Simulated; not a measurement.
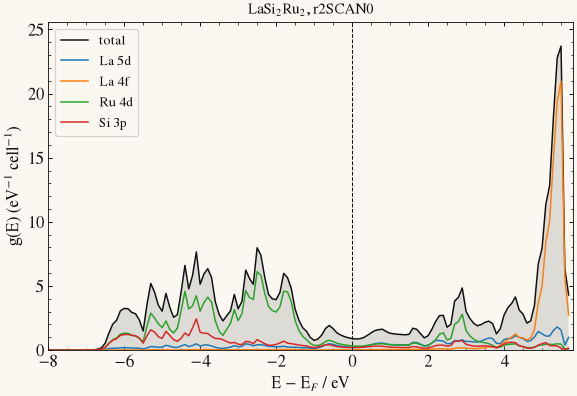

Density of states. Energies are counted from the Fermi level. The partial curves are projected on Löwdin-orthogonalised atomic shells.

System: LaSi2Ru2, space group I4/mmm (No. 139), 5 atoms in the cell, ThCr2Si2 type.

Space group I4/mmm (No. 139). a = 4.227 Å, b = 4.227 Å, c = 9.917 Å, α = 90.00°, β = 90.00°, γ = 90.00°
| atom | site | symmetry | x | y | z |
| --- | --- | --- | --- | --- | --- |
| La | 2a | 4/mmm | 0.0000 | 0.0000 | 0.0000 |
| Ru | 4d | -4m2 | 0.0000 | 0.5000 | 0.2500 |
| Si | 4e | 4mm | 0.0000 | 0.0000 | 0.3621 |

Computed with an electronic-structure code: DFT r2SCAN0, scalar-relativistic, plane waves, PAW, no spin polarisation, 6×6×6 k mesh, 500 eV cutoff, Gaussian smearing of 0.05 eV.

Q: Metal or insulator, and how many states lie at the Fermi level?

A: It is a metal. The density of states at the Fermi level is about 0.93 per eV and cell (mean within 0.25 eV), or 0.19 per atom.

Q: Which states dominate at the Fermi level?

A: By projected weight, the states within 0.3 eV of the Fermi level are Ru 4d (40 %), La 5d (25 %) and Si 3p (25 %).

Q: Where is the tallest peak in the window, and which states make it?

A: The tallest peak in the window is at 5.5 eV; by projected weight it is La 4f (90 %).

The atoms aren't at rest in this cell (largest force 1.0 eV/Å), so the relaxed material can differ.

Time and hardware: the r2SCAN0 single point behind this (5 atoms in its input) took 82 s of wall time on 8 threads of Arm Neoverse V1, with a peak memory of 5.7 GiB. Command: `dft run input.yaml --threads 8 --pin off --max-ram 12288MiB --backend cpu --events-out ev --progress --plain --runs-dir out`. The host was shared with other jobs. The program was a development build.
